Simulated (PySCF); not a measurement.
## C$_{2}$HF$_{2}$: geometry relaxation

C$_{2}$HF$_{2}$, multiplicity 2, SMILES [CH]=C(F)F, computed with B3LYP/6-31G*, UKS (PySCF 2.14.0).

The geometry comes from this level: PBE0-D4/def2-TZVP symmetrised.

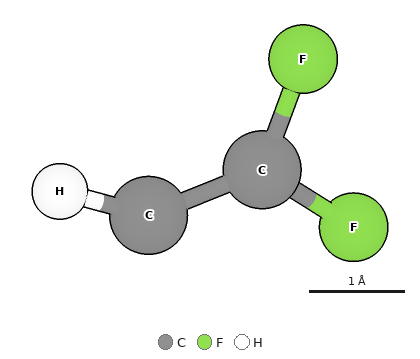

Figure 1. The input geometry (ball-and-stick view, seen at a tilt). Bond lengths as drawn: C–C 1.30 Å, C–F 1.31 to 1.32 Å and C–H 1.07 Å.

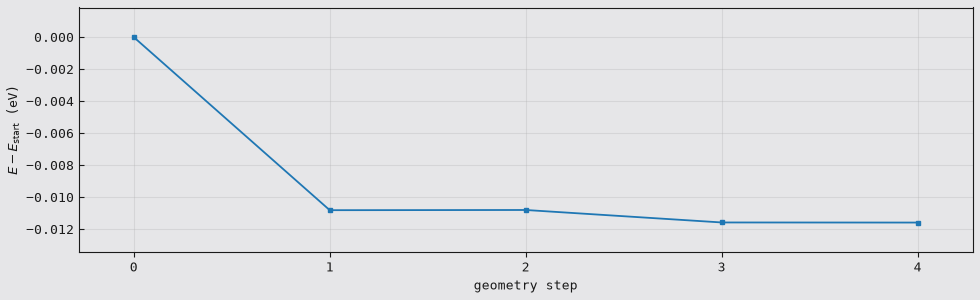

Figure 2. Progress of the relaxation, step by step (steps are counted from 0). The largest move after the best rigid fit is that of F3, 0.014 Å. Largest moves by element: F 0.014 Å, C 0.009 Å, H 0.006 Å. Among the contacts that change: C2–F4 1.320 → 1.334 Å, C2–F3 1.313 → 1.327 Å, C1–C2 1.301 → 1.307 Å. Over 4 geometry steps the energy falls by 0.012 eV. Largest force component: 0.5 eV/Å at the start, 0.0059 eV/Å at the end. (Atoms are counted from 1 in the order of the input.)

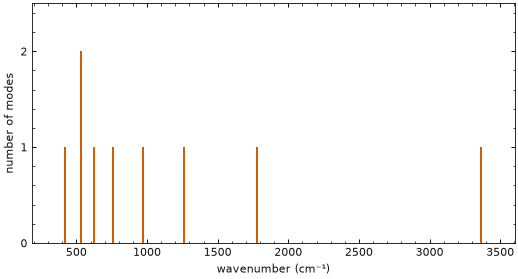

Figure 3. Harmonic vibrational wavenumbers from the force constants; neighbouring modes closer than 13 cm⁻¹ are counted in one stick. 9 modes from 420 to 3366 cm⁻¹, none imaginary.

The input that produced these results follows, with the program's output.

Input (calc.py)
```python
# [CH]=C(F)F
from pyscf import gto, dft, symm
from pyscf.hessian import thermo
from pyscf.geomopt.geometric_solver import kernel as optimise

mol = gto.Mole()
mol.atom = 'input.xyz'
mol.max_memory = 1860
mol.basis = '6-31g*'
mol.spin = 1
mol.charge = 0
mol.verbose = 3
mol.build()

myscf = dft.UKS(mol, xc='b3lyp')
myscf.grids.level = 4
myscf.conv_tol = 1e-10
converged, mol_eq = optimise(myscf, maxsteps=80)
print('converged:', converged)
print(mol_eq.tostring())

myscf.reset(mol_eq)
mol = mol_eq
myscf.kernel()
etot = myscf.e_tot
print(f'total energy: {etot:.8f} hartree')
hess = myscf.Hessian().kernel()
modes = thermo.harmonic_analysis(mol, hess)
thermo.dump_normal_mode(mol, modes)
symm.geom.TOLERANCE = 1e-3  # for the symmetry number
th = thermo.thermo(myscf, modes['freq_au'], 298.15, 101325)
thermo.dump_thermo(mol, th)
```

File input.xyz
```
5
C2HF2
C     -0.209974     1.453543    -0.151047
C     -0.018174     0.174743    -0.011547
F      0.862026    -0.370857     0.796353
F     -0.674374    -0.772357    -0.656447
H     -0.818374     2.145343    -0.699547
```

Launched with:
```bash
OMP_NUM_THREADS=1 python calc.py
```

Output
```
#|     Arguments passed to driver run_optimizer():      |#
customengine              <pyscf.geomopt.geometric_solver.PySCFEngine object>
maxiter                   80
----------------------------------------------------------
Custom engine selected.
Bonds will be generated from interatomic distances less than 1.20 times sum of covalent radii
15 internal coordinates being used (instead of 15 Cartesians)
Internal coordinate system (atoms numbered from 1):
Distance 1-2
Distance 1-5
Distance 2-3
Distance 2-4
Angle 2-1-5
Angle 1-2-4
Angle 3-2-4
Out-of-Plane 2-1-3-4
Dihedral 5-1-2-3
Dihedral 5-1-2-4
Translation-X 1-5
Translation-Y 1-5
Translation-Z 1-5
Rotation-A 1-5
Rotation-B 1-5
Rotation-C 1-5
<class 'geometric.internal.Distance'> : 4
<class 'geometric.internal.Angle'> : 3
<class 'geometric.internal.OutOfPlane'> : 1
<class 'geometric.internal.Dihedral'> : 2
<class 'geometric.internal.TranslationX'> : 1
<class 'geometric.internal.TranslationY'> : 1
<class 'geometric.internal.TranslationZ'> : 1
<class 'geometric.internal.RotationA'> : 1
<class 'geometric.internal.RotationB'> : 1
<class 'geometric.internal.RotationC'> : 1
> ===== Optimization Info: ====
> Job type: Energy minimization
> Maximum number of optimization cycles: 80
> Initial / maximum trust radius (Angstrom): 0.100 / 0.300
> Convergence Criteria:
> Will converge when all 5 criteria are reached:
>  |Delta-E| < 1.00e-06
>  RMS-Grad  < 3.00e-04
>  Max-Grad  < 4.50e-04
>  RMS-Disp  < 1.20e-03
>  Max-Disp  < 1.80e-03
> === End Optimization Info ===

Geometry optimization cycle 1
Cartesian coordinates (Angstrom)
 Atom        New coordinates             dX        dY        dZ
   C  -0.209974   1.453543  -0.151047    0.000000  0.000000  0.000000
   C  -0.018174   0.174743  -0.011547    0.000000  0.000000  0.000000
   F   0.862026  -0.370857   0.796353    0.000000  0.000000  0.000000
   F  -0.674374  -0.772357  -0.656447    0.000000  0.000000  0.000000
   H  -0.818374   2.145343  -0.699547    0.000000  0.000000  0.000000

WARN: Mole.unit (angstrom) is changed to Bohr

WARN: HOMO -0.238985882728734 >= LUMO -0.238985882728737

converged SCF energy = -276.358597895531  <S^2> = 0.75867029  2S+1 = 2.0086516
--------------- UKS_Scanner gradients ---------------
         x                y                z
0 C     0.0001010191    -0.0096732798    -0.0002086267
1 C     0.0012537864    -0.0035173754     0.0010600875
2 F    -0.0095528666     0.0047941226    -0.0088185732
3 F     0.0071414548     0.0091797827     0.0069887970
4 H     0.0010644248    -0.0007998825     0.0009729537
----------------------------------------------
cycle 1: E = -276.358597896  dE = -276.359  norm(grad) = 0.0220802
Step    0 : Gradient = 9.875e-03/1.386e-02 (rms/max) Energy = -276.3585978955
Hessian Eigenvalues: 2.30000e-02 3.15311e-02 5.00000e-02 ... 6.18284e-01 6.35938e-01 6.70250e-01

Geometry optimization cycle 2
Cartesian coordinates (Angstrom)
 Atom        New coordinates             dX        dY        dZ
   C  -0.209077   1.459114  -0.149982    0.000897  0.005571  0.001065
   C  -0.019906   0.171177  -0.013117   -0.001732 -0.003566 -0.001570
   F   0.871272  -0.368401   0.805499    0.009246  0.002456  0.009146
   F  -0.682812  -0.782961  -0.664599   -0.008438 -0.010604 -0.008152
   H  -0.818759   2.152366  -0.699753   -0.000385  0.007023 -0.000206
converged SCF energy = -276.358995134935  <S^2> = 0.75922665  2S+1 = 2.0092055
--------------- UKS_Scanner gradients ---------------
         x                y                z
0 C    -0.0000847174     0.0013424896    -0.0000366052
1 C     0.0006333312    -0.0050289889     0.0004281578
2 F    -0.0009038970     0.0022261718    -0.0007876429
3 F     0.0001239758     0.0012570350     0.0001620556
4 H     0.0002360369     0.0001903294     0.0002290015
----------------------------------------------
cycle 2: E = -276.358995135  dE = -0.000397239  norm(grad) = 0.0059871
Step    1 : Displace = 1.025e-02/1.588e-02 (rms/max) Trust = 1.000e-01 (=) Grad = 2.678e-03/5.087e-03 (rms/max) E (change) = -276.3589951349 (-3.972e-04) Quality = 0.991
Hessian Eigenvalues: 2.30000e-02 3.15311e-02 4.99983e-02 ... 5.55287e-01 6.26593e-01 7.27083e-01

Geometry optimization cycle 3
Cartesian coordinates (Angstrom)
 Atom        New coordinates             dX        dY        dZ
   C  -0.209737   1.464197  -0.150382   -0.000660  0.005083 -0.000401
   C  -0.015438   0.177785  -0.008537    0.004469  0.006608  0.004581
   F   0.871346  -0.382937   0.805452    0.000074 -0.014536 -0.000047
   F  -0.680928  -0.775910  -0.662552    0.001885  0.007050  0.002046
   H  -0.824825   2.148948  -0.705633   -0.006066 -0.003419 -0.005880
converged SCF energy = -276.358994689783  <S^2> = 0.75920557  2S+1 = 2.0091845
--------------- UKS_Scanner gradients ---------------
         x                y                z
0 C    -0.0014330290     0.0015703044    -0.0012965651
1 C     0.0005471653     0.0001186545     0.0005182440
2 F     0.0004011512    -0.0021648649     0.0002910767
3 F     0.0005110850     0.0001040188     0.0004858780
4 H    -0.0000188840     0.0003532841    -0.0000053981
----------------------------------------------
cycle 3: E = -276.35899469  dE = 4.45152e-07  norm(grad) = 0.00351399
Step    2 : Displace = 9.618e-03/1.452e-02 (rms/max) Trust = 1.414e-01 (+) Grad = 1.572e-03/2.490e-03 (rms/max) E (change) = -276.3589946898 (+4.452e-07) Quality = -0.010
Hessian Eigenvalues: 2.30000e-02 3.15312e-02 4.99859e-02 ... 5.75336e-01 6.85104e-01 7.46278e-01

Geometry optimization cycle 4
Cartesian coordinates (Angstrom)
 Atom        New coordinates             dX        dY        dZ
   C  -0.208081   1.462038  -0.148866    0.001656 -0.002159  0.001516
   C  -0.018118   0.175959  -0.011025   -0.002681 -0.001826 -0.002488
   F   0.870970  -0.375196   0.805585   -0.000376  0.007741  0.000133
   F  -0.682697  -0.778720  -0.664238   -0.001769 -0.002810 -0.001685
   H  -0.821867   2.148542  -0.702909    0.002958 -0.000406  0.002724
converged SCF energy = -276.359023325491  <S^2> = 0.75915072  2S+1 = 2.0091299
--------------- UKS_Scanner gradients ---------------
         x                y                z
0 C    -0.0001102154    -0.0001857812    -0.0001103100
1 C     0.0000107352     0.0002139966     0.0000113701
2 F     0.0000704570    -0.0000567610     0.0000514087
3 F    -0.0000217936    -0.0000391528    -0.0000162723
4 H     0.0000576632     0.0000519191     0.0000580650
----------------------------------------------
cycle 4: E = -276.359023325  dE = -2.86357e-05  norm(grad) = 0.00035688
Step    3 : Displace = 4.829e-03/7.677e-03 (rms/max) Trust = 4.809e-03 (-) Grad = 1.596e-04/2.425e-04 (rms/max) E (change) = -276.3590233255 (-2.864e-05) Quality = 1.019
Hessian Eigenvalues: 2.30000e-02 3.15312e-02 4.99718e-02 ... 5.80597e-01 6.82437e-01 7.56455e-01

Geometry optimization cycle 5
Cartesian coordinates (Angstrom)
 Atom        New coordinates             dX        dY        dZ
   C  -0.207763   1.462443  -0.148490    0.000318  0.000405  0.000376
   C  -0.018194   0.176193  -0.010908   -0.000076  0.000234  0.000117
   F   0.870655  -0.375217   0.805667   -0.000314 -0.000021  0.000082
   F  -0.682922  -0.778181  -0.664345   -0.000225  0.000540 -0.000107
   H  -0.821937   2.148233  -0.703068   -0.000071 -0.000308 -0.000159
converged SCF energy = -276.359023550097  <S^2> = 0.7591557  2S+1 = 2.0091348
--------------- UKS_Scanner gradients ---------------
         x                y                z
0 C    -0.0000531078    -0.0001064942    -0.0000553678
1 C     0.0000040205     0.0001156683     0.0000046163
2 F     0.0000303321    -0.0000168179     0.0000143674
3 F    -0.0000088655    -0.0000396351    -0.0000052304
4 H     0.0000344597     0.0000313873     0.0000357841
----------------------------------------------
cycle 5: E = -276.35902355  dE = -2.24607e-07  norm(grad) = 0.000192829
Step    4 : Displace = 3.876e-04/6.189e-04 (rms/max) Trust = 6.801e-03 (+) Grad = 8.624e-05/1.313e-04 (rms/max) E (change) = -276.3590235501 (-2.246e-07) Quality = 1.470
Hessian Eigenvalues: 2.30000e-02 3.15312e-02 4.99718e-02 ... 5.80597e-01 6.82437e-01 7.56455e-01
Converged! =D

converged: True
C          -0.20776327        1.46244271       -0.14849015
C          -0.01819434        0.17619327       -0.01090763
F           0.87065515       -0.37521702        0.80566728
F          -0.68292169       -0.77818070       -0.66434471
H          -0.82193720        2.14823339       -0.70306806

WARN: HOMO -0.239413624346064 >= LUMO -0.23941362434606

converged SCF energy = -276.359023550093  <S^2> = 0.75915651  2S+1 = 2.0091356
total energy: -276.35902355 hartree
Mode                                 0                   1                   2
Irrep
Freq [cm^-1]                      420.2244            533.4409            538.1145
Reduced mass [au]                   2.2684              1.5837             14.5833
Force const [Dyne/A]                0.2360              0.2655              2.4880
Char temp [K]                     604.6094            767.5027            774.2269
Normal mode                   x     y     z       x     y     z       x     y     z
       0   C                -0.08 -0.03 -0.07    0.09  0.00 -0.10    0.04 -0.09  0.03
       1   C                 0.06  0.00  0.06   -0.08 -0.00  0.09    0.00 -0.09 -0.00
       2   F                 0.04 -0.07  0.03    0.00  0.00 -0.00    0.07  0.10  0.07
       3   F                -0.01  0.11 -0.01    0.02  0.00 -0.02   -0.10  0.02 -0.10
       4   H                -0.33 -0.44 -0.32   -0.53 -0.02  0.56    0.05 -0.07  0.04
Mode                                 3                   4                   5
Irrep
Freq [cm^-1]                      621.2373            758.3924            969.7997
Reduced mass [au]                   3.2202              1.8229             11.6529
Force const [Dyne/A]                0.7322              0.6177              6.4573
Char temp [K]                     893.8221           1091.1578           1395.3258
Normal mode                   x     y     z       x     y     z       x     y     z
       0   C                 0.02  0.00 -0.02    0.11  0.05  0.11   -0.01  0.17 -0.00
       1   C                -0.16 -0.01  0.17   -0.02 -0.01 -0.01   -0.00  0.08  0.00
       2   F                 0.04  0.00 -0.04   -0.05  0.05 -0.05    0.07 -0.05  0.07
       3   F                 0.03  0.00 -0.03    0.00 -0.04  0.00   -0.06 -0.10 -0.06
       4   H                 0.34  0.01 -0.37   -0.28 -0.60 -0.28   -0.11  0.03 -0.10
Mode                                 6                   7                   8
Irrep
Freq [cm^-1]                     1264.4656           1781.7176           3366.4558
Reduced mass [au]                  12.1354              8.5433              1.1065
Force const [Dyne/A]               11.4319             15.9791              7.3886
Char temp [K]                    1819.2844           2563.4949           4843.5803
Normal mode                   x     y     z       x     y     z       x     y     z
       0   C                -0.01 -0.02 -0.01   -0.02  0.15 -0.02   -0.05  0.06 -0.04
       1   C                 0.17  0.05  0.16    0.04 -0.23  0.03    0.00 -0.01  0.00
       2   F                -0.06  0.03 -0.06   -0.02  0.02 -0.01    0.00 -0.00  0.00
       3   F                -0.04 -0.05 -0.04    0.01  0.02  0.01   -0.00  0.00 -0.00
       4   H                 0.05  0.06  0.05   -0.07  0.17 -0.06    0.53 -0.61  0.48
temperature 298.1500 [K]
pressure 101325.00 [Pa]
Rotational constants [GHz] 11.45570 10.81640 5.56344
Symmetry number 1
Zero-point energy (ZPE) 0.02336 [Eh]   61331.632 [J/mol]
                           tot       elec      trans        rot        vib
Entropy [J/mol/K]       277.058      5.763    160.423     98.991     11.880
Cv [J/mol/K]             50.390      0.000     12.472     12.472     25.447
Cp [J/mol/K]             58.705      0.000     20.786     12.472     25.447
Internal energy [J/mol]                      3718.434   3718.434  63914.767
Internal energy [Eh]   -276.33185  -276.35902
Enthalpy [J/mol]                             6197.391   3718.434  63914.767
Enthalpy [Eh]          -276.33090
Gibbs free energy [J/mol]                  -41632.732 -25795.880  60372.684
Gibbs free energy [Eh] -276.36237
```

Trajectory as extended XYZ (Å, eV, eV/Å), 5 frames, from step=0 to step=4
```
5
Properties=species:S:1:pos:R:3:forces:R:3 step=0 energy=-7520.10055
C    -0.2100    1.4535   -0.1510   -0.0052   0.4974   0.0107
C    -0.0182    0.1747   -0.0115   -0.0645   0.1809  -0.0545
F     0.8620   -0.3709    0.7964    0.4912  -0.2465   0.4535
F    -0.6744   -0.7724   -0.6564   -0.3672  -0.4720  -0.3594
H    -0.8184    2.1453   -0.6995   -0.0547   0.0411  -0.0500
5
Properties=species:S:1:pos:R:3:forces:R:3 step=1 energy=-7520.11136
C    -0.2091    1.4591   -0.1500    0.0044  -0.0690   0.0019
C    -0.0199    0.1712   -0.0131   -0.0326   0.2586  -0.0220
F     0.8713   -0.3684    0.8055    0.0465  -0.1145   0.0405
F    -0.6828   -0.7830   -0.6646   -0.0064  -0.0646  -0.0083
H    -0.8188    2.1524   -0.6998   -0.0121  -0.0098  -0.0118
5
Properties=species:S:1:pos:R:3:forces:R:3 step=2 energy=-7520.11135
C    -0.2097    1.4642   -0.1504    0.0737  -0.0807   0.0667
C    -0.0154    0.1778   -0.0085   -0.0281  -0.0061  -0.0266
F     0.8713   -0.3829    0.8055   -0.0206   0.1113  -0.0150
F    -0.6809   -0.7759   -0.6626   -0.0263  -0.0053  -0.0250
H    -0.8248    2.1489   -0.7056    0.0010  -0.0182   0.0003
5
Properties=species:S:1:pos:R:3:forces:R:3 step=3 energy=-7520.11213
C    -0.2081    1.4620   -0.1489    0.0057   0.0096   0.0057
C    -0.0181    0.1760   -0.0110   -0.0006  -0.0110  -0.0006
F     0.8710   -0.3752    0.8056   -0.0036   0.0029  -0.0026
F    -0.6827   -0.7787   -0.6642    0.0011   0.0020   0.0008
H    -0.8219    2.1485   -0.7029   -0.0030  -0.0027  -0.0030
5
Properties=species:S:1:pos:R:3:forces:R:3 step=4 energy=-7520.11213
C    -0.2078    1.4624   -0.1485    0.0027   0.0055   0.0028
C    -0.0182    0.1762   -0.0109   -0.0002  -0.0059  -0.0002
F     0.8707   -0.3752    0.8057   -0.0016   0.0009  -0.0007
F    -0.6829   -0.7782   -0.6643    0.0005   0.0020   0.0003
H    -0.8219    2.1482   -0.7031   -0.0018  -0.0016  -0.0018
```

Key numbers

```csv
quantity,value
outcome,converged
total energy,−276.359024 hartree
basis functions,58
⟨S²⟩,0.759
zero-point energy,0.023360 hartree
dipole moment,1.15 D
"wavenumbers, lowest and highest",420 and 3366 cm⁻¹
hardware,"1 thread of Arm Neoverse V1, 24 GiB of memory available, shared host"
wall time,2.8 min
peak memory,1 GiB
```
